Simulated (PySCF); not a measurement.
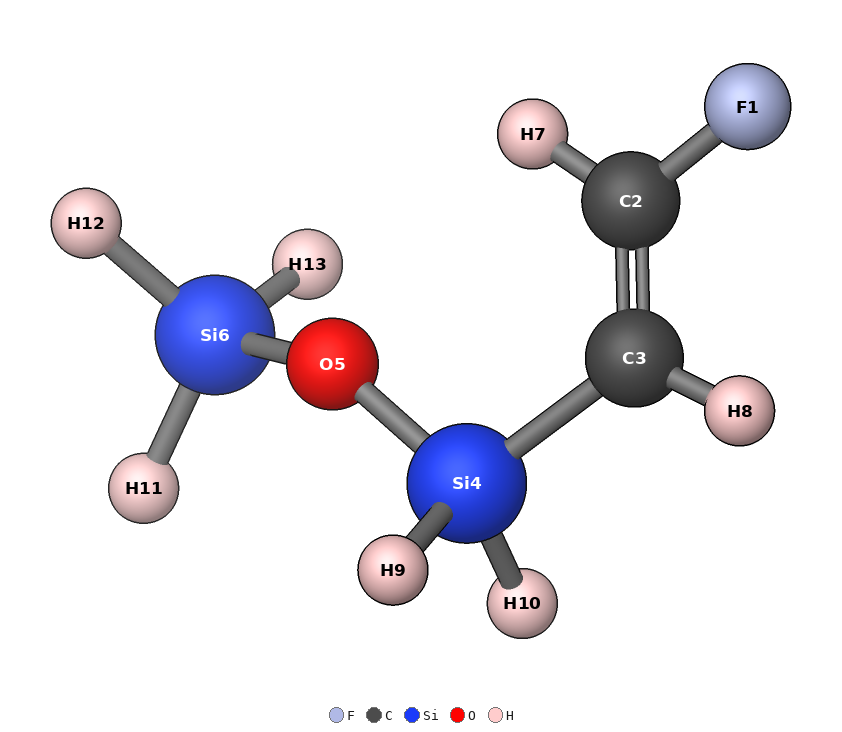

Computed geometry: PBE0-D3(BJ)/def2-SVP optimisation. No frequency run is at hand to confirm it as a minimum. Electric field gradients from the ground-state density, PBE0/def2-TZVP (PySCF 2.14.0), non-relativistic apart from any core potentials.

Give the largest field-gradient component, the quadrupole coupling constant and the asymmetry for 17O at O5 (Q = −25.6 mb).

| atom | V_zz (a.u.) | e²qQ/h (MHz) | η |
| --- | --- | --- | --- |
| O5 | 1.027 | −6.18 | 0.20 |

The PBE0/def2-TZVP NMR shielding run behind this (13 atoms in its input) took 22 s on one thread of Arm Neoverse V2, with a peak memory of 1.1 GiB. The host was shared with other jobs, which can slow a run.
